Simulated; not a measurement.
# C2H5OSe (charge -1): rigid torsion scan, by script

Aim: a rigid torsion scan, for C2H5OSe (charge -1), run from a script. SMILES: OCC[Se-].

Computed with the Python package of the program. Level of theory: B3LYP+D3(BJ)/def2-SVP.

## 1. The system

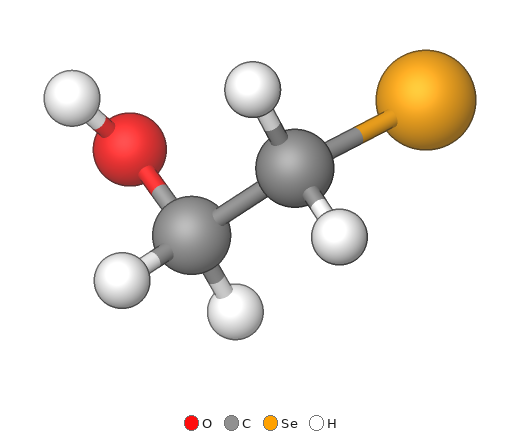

The structure that the script starts from, seen from a chosen angle (oxygen red, carbon grey, selenium orange, hydrogen white).

The script holds or builds the structure itself.

## 2. The code

c2h5ose_torsion.py

```python
# -*- coding: utf-8 -*-
"""Energy of C2H5OSe(-) as one group turns about a bond."""

import dft as az
from ase import Atoms

atoms = Atoms(["O", "C", "C", "Se", "H", "H", "H", "H", "H"], positions=[
    (-1.5073, 0.3872, -0.2118),
    (-0.4581, -0.5313, -0.0654),
    (0.8786, 0.1933, 0.0745),
    (1.2839, 1.2152, -1.5349),
    (-1.6752, 0.7726, 0.6876),
    (-0.6307, -1.1757, 0.8263),
    (-0.4288, -1.1906, -0.9586),
    (1.6871, -0.5508, 0.2352),
    (0.8506, 0.88, 0.947),
])

# relax first, so that the scan starts from a minimum
first = az.Crystal.molecule_from_ase(atoms).calculation()
first = first.basis(gaussian="def2-SVP")
first = first.functional("B3LYP", dispersion="d3bj")
first = first.charge(-1).relax(force_tolerance=0.02, max_steps=80)
atoms.positions = first.run(threads=1, pin="off").report["positions_ang"]

start = atoms.get_dihedral(2, 1, 0, 4)
energies = {}
for turn in range(0, 360, 30):
    turned = atoms.copy()
    turned.set_dihedral(2, 1, 0, 4, start + turn, indices=[0, 4])
    model = (
        az.Crystal.molecule_from_ase(turned).calculation()
        .basis(gaussian="def2-SVP")
        .functional("B3LYP", dispersion="d3bj")
        .charge(-1)
    )
    energies[round((start + turn) % 360)] = model.run(threads=1, pin="off").report["free_energy_ev"]
floor = min(energies.values())
print("dihedral C2-C1-O0-H4 (deg)   E - E(min) (kcal/mol)")
for angle, e in sorted(energies.items()):
    print(f"{angle:8d} {23.060548 * (e - floor):14.3f}  " + "#" * int(30 * (e - floor) / max(max(energies.values()) - floor, 1e-9)))
```

## 3. The calls as engine input

The package turns the script's settings into the engine's input (first run):

```yaml
crystal:
  periodic: [false, false, false]
  atoms:
    - { symbol: O, position_ang: [-1.5073, 0.3872, -0.2118] }
    - { symbol: C, position_ang: [-0.4581, -0.5313, -0.0654] }
    - { symbol: C, position_ang: [0.8786, 0.1933, 0.0745] }
    - { symbol: Se, position_ang: [1.2839, 1.2152, -1.5349] }
    - { symbol: H, position_ang: [-1.6752, 0.7726, 0.6876] }
    - { symbol: H, position_ang: [-0.6307, -1.1757, 0.8263] }
    - { symbol: H, position_ang: [-0.4288, -1.1906, -0.9586] }
    - { symbol: H, position_ang: [1.6871, -0.5508, 0.2352] }
    - { symbol: H, position_ang: [0.8506, 0.88, 0.947] }
basis:
  gaussian:
    orbitals: def2-SVP
hamiltonian:
  xc: b3lyp
  dispersion: d3bj
total_charge: -1.0
relax:
  f_tol: 0.02
  max_steps: 80
```

## 4. Running it

Run with:

```sh
python c2h5ose_torsion.py
```

Log:

```text
dihedral C2-C1-O0-H4 (deg)   E - E(min) (kcal/mol)
       7          4.230  #####
      37          0.000
      67          4.433  ######
      97         13.070  ##################
     127         19.054  ##########################
     157         20.779  ############################
     187         20.831  ############################
     217         21.391  #############################
     247         21.634  ##############################
     277         19.964  ###########################
     307         16.698  #######################
     337         11.670  ################
```

Run time: 1.8 min. Hardware: 1 thread of Arm Neoverse V1, shared host; peak memory 0.29 GiB.

## 5. How the relaxation of run 0 went

The steps of the relaxation:

```csv
step,energy from step 1 (eV),largest force component (eV/Å)
1,0.0000,1.2960
2,-0.1416,1.1943
3,-0.2011,0.7705
4,-0.2540,0.3885
5,-0.2940,1.3464
6,-0.3936,1.5343
7,-0.5592,0.8122
8,-0.6875,0.5241
9,-0.7595,0.9177
10,-0.7794,0.1470
11,-0.7811,0.0607
12,-0.7813,0.0588
13,-0.7816,0.0134
```

Step 1 is the start.

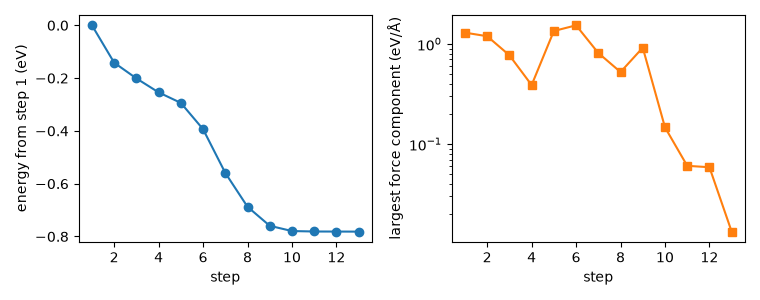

Energy and largest force along the relaxation.

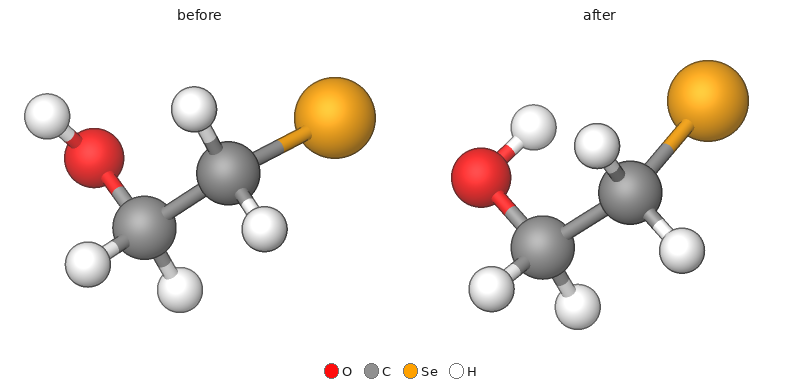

The structure before (left) and after (right) the relaxation, drawn at the same scale.

Before: Bond lengths: O1–C2 1.402 Å, C2–C3 1.527 Å, C3–Se4 1.949 Å, O1–H5 0.993 Å, C2–H6 1.114 Å, C2–H7 1.111 Å, C3–H8 1.110 Å, C3–H9 1.111 Å. Angles: O1–C2–C3 110.7°, O1–C2–H6 110.3°, O1–C2–H7 108.9°, C3–C2–H6 109.7°, C3–C2–H7 109.4°, H6–C2–H7 107.7°, C2–O1–H5 106.6°, C2–C3–Se4 110.8°, C2–C3–H8 109.4°, C2–C3–H9 110.1°, Se4–C3–H8 108.6°, Se4–C3–H9 109.3°, H8–C3–H9 108.6°.

After: Bond lengths: O1–C2 1.405 Å, C2–C3 1.531 Å, C3–Se4 1.991 Å, O1–H5 0.994 Å, C2–H6 1.112 Å, C2–H7 1.115 Å, C3–H8 1.105 Å, C3–H9 1.106 Å. Angles: O1–C2–C3 111.8°, O1–C2–H6 107.6°, O1–C2–H7 111.6°, C3–C2–H6 110.8°, C3–C2–H7 108.0°, H6–C2–H7 106.9°, C2–O1–H5 101.5°, C2–C3–Se4 110.4°, C2–C3–H8 109.6°, C2–C3–H9 109.0°, Se4–C3–H8 110.9°, Se4–C3–H9 109.4°, H8–C3–H9 107.5°.

Run 0 is this relaxation; the runs after it count from 1.

## 6. Run by run

The 12 runs, in the order started:

```csv
run,turn (°),energy from run 1 (eV),SCF cycles,CPU time (s)
1,0,0.0000,17,3.5
2,30,0.1922,17,3.5
3,60,0.5668,16,3.5
4,90,0.8263,17,3.5
5,120,0.9011,17,3.5
6,150,0.9033,17,3.5
7,180,0.9276,17,3.5
8,210,0.9381,17,3.4
9,240,0.8657,17,3.5
10,270,0.7241,17,3.5
11,300,0.5061,17,3.6
12,330,0.1834,17,3.5
```

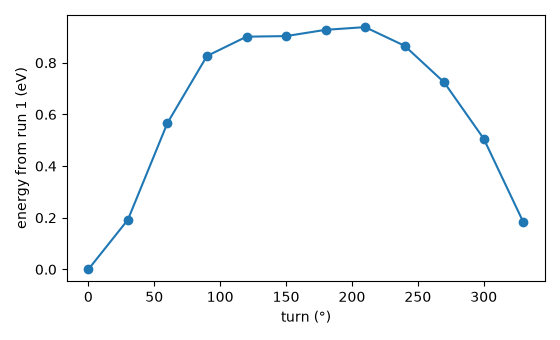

Energy against turn; lines join the points.

## 7. Results

| quantity | value |
| --- | --- |
| runs compared | 12 |
| range of energy | 0.938 eV |
| lowest point, turn (°) | 0 |

What this shows: The lowest point lies at a turn of 0°, the highest 0.938 eV (90.5 kJ/mol) above it at 210°. The grid can miss the true lowest and highest points, and the rest of the molecule is held rigid. Run 0: The relaxation took 12 moves; the largest shift is 1.211 Å, of atom 5 (H). So large a move can change the bonding: the results belong to the relaxed structure. Notes:
- The scan is rigid and the energies are electronic, in a modest basis. With rigid groups the curve can differ much from the relaxed path, the start wasn't checked as a minimum of this torsion, and equivalent turns needn't return to the same energy.
- b3lyp holds the VWN-RPA fit, as in Gaussian; the form of ORCA and Turbomole is b3lyp5.
- Anions want diffuse functions, which this basis lacks.
